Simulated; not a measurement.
# AlN in GaN: predicting the transmission of holes through a thicker layer

How it was computed: unnamed code, plane waves with PAW datasets, LDA. A layer of AlN (zinc blende 001) is set into GaN (zinc blende 001), which serves as both leads, on a net of side 3.217 Å (strains of 0.0 and +3.4 % against typed lattice constants near PBE's; against this functional's own they differ, even in sign), with spacings from relaxations of each crystal; the joins are as laid, not relaxed. T is the transmission of one spin for holes 0.15 eV into the lead's valence band (from the first grid energy with a channel), at the zone centre across the current, summed over the channels open there; d is the cell's length less the lead's stretch. The valence offset, layer less lead, is −0.75 eV between the band edges, whatever their valley.

Runs in hand:

| stack (planes) | d (Å) | T |
| --- | --- | --- |
| GaN 16 / AlN 2 | 2.07 | 0.786 |
| GaN 16 / AlN 4 | 4.11 | 0.463 |
| GaN 16 / AlN 8 | 8.19 | 0.131 |
| GaN 16 / AlN 10 | 10.23 | 0.0644 |

**Question.** A further stack, GaN 16 / AlN 12, has d = 12.27 Å. Fit T ∝ exp(−βd) to the rows shown and predict its T.

Working: Take y = ln T: −0.24, −0.77, −2.03 and −2.74. The means are d = 6.15 Å and y = −1.45; Σ(Δd Δy) = −12.78 and Σ(Δd)² = 41.62, so the slope is −0.307 Å⁻¹ (β = 0.307 Å⁻¹). At d = 12.27 Å, y = −1.45 − 0.307 × 6.12 = −3.33, or T = 0.036.

Check: The run gave T = 0.0229. The prediction is 1.57 times that, too high by 57 %. Step by step the slopes are 0.26, 0.31, 0.35 and 0.51 Å⁻¹, rising with thickness. How much of this is a real bend and how much error of the rows wasn't traced.

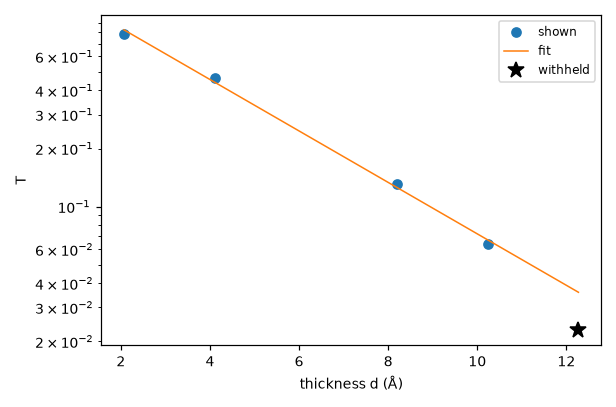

Fit and withheld run.

Caveats: The energy is tied to a grid of 0.07 eV, and to each cell's own Fermi level, so its depth in the band drifts by up to a step between stacks, which bends ln T. Semilocal functionals make gaps too small, often by an eV or more, which enters masses, offsets and β. No spin-orbit coupling. Series are chosen for lead steps under 40 meV (30 for wells), a barrier that blocks and a steady trend in the rows shown; the data set holds 236 series of this kind, and not all pass.

Measured cost of this study's runs, whether or not they are used above (LDA), all on 4 threads of Intel Xeon Platinum 8488C (Sapphire Rapids), shared host:

| run | formula | atoms | k-mesh | cutoff | wall time |
| --- | --- | --- | --- | --- | --- |
| cell relaxation | GaN | 4 | 8×8×6 | 420 eV | 13 s |
| SCF and bands | GaN | 4 | 8×8×6 | 420 eV | 3.5 s |
| cell relaxation | AlN | 4 | 8×8×6 | 420 eV | 3.9 s |
| SCF and bands | AlN | 4 | 8×8×6 | 420 eV | 1.5 s |
| SCF and transmission | AlGa8N9 | 18 | 8×8×1 | 420 eV | 15 s |
| SCF and transmission | AlGa4N5 | 20 | 8×8×1 | 420 eV | 14 s |
| SCF and transmission | AlGa2N3 | 24 | 8×8×1 | 420 eV | 19 s |
| SCF and transmission | Al5Ga8N13 | 26 | 8×8×1 | 420 eV | 28 s |
| SCF, transmission and DOS | Al3Ga4N7 | 28 | 8×8×1 | 420 eV | 25 s |
| align-bands (post-processing) | Al3Ga4N7 | 28 | – | – | 0.09 s |
| relaxation of atoms | Al3Ga4N7 | 28 | 8×8×1 | 420 eV | 42 s |
| SCF and transmission | Al3Ga4N7 | 28 | 8×8×1 | 420 eV | 15 s |
